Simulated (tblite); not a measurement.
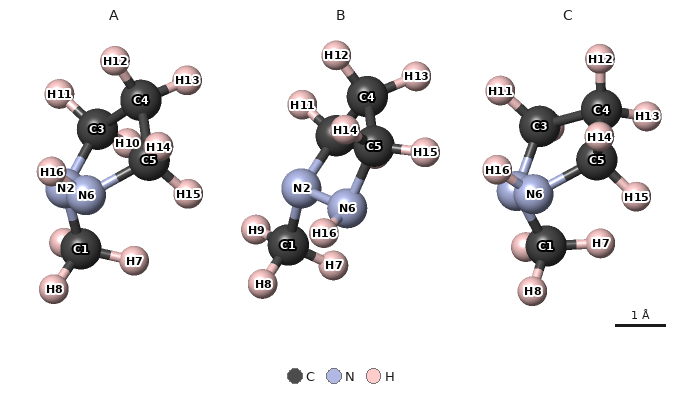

3 geometries from one relaxation of C4H10N2, in shuffled order. The picture is a ball-and-stick view, seen from a free direction.

The calculation used GFN2-xTB geometry optimisation, gas phase in tblite 0.8.0. 

Question: Put them in the order of the run, from the start to the converged end.

Answer: B, A, C. They are steps 0, 92, 142, at +25.6 kJ/mol, +2.82 kJ/mol relative to the last. The largest move after the best rigid fit is that of H16, 1.68 Å. By element the largest moves are H 1.68 Å, N 0.90 Å, C 0.63 Å. Near-neighbour distances that change, for instance: C4–C5 1.516 → 1.545 Å, C1–N2 1.478 → 1.451 Å, C4–H13 1.114 → 1.089 Å, N2–N6 1.446 → 1.421 Å. Among the angles between lasting bonds that change: N2–N6–H16 111.0° → 106.5°, N2–C3–C4 101.8° → 106.2°, N2–C3–H11 112.0° → 107.6°. Among other motions, torsion angles change about N2–N6 by about 75°, N2–C3 by about 75°, C5–N6 by about 55°. Over 142 geometry steps the energy falls by 25.6 kJ/mol.
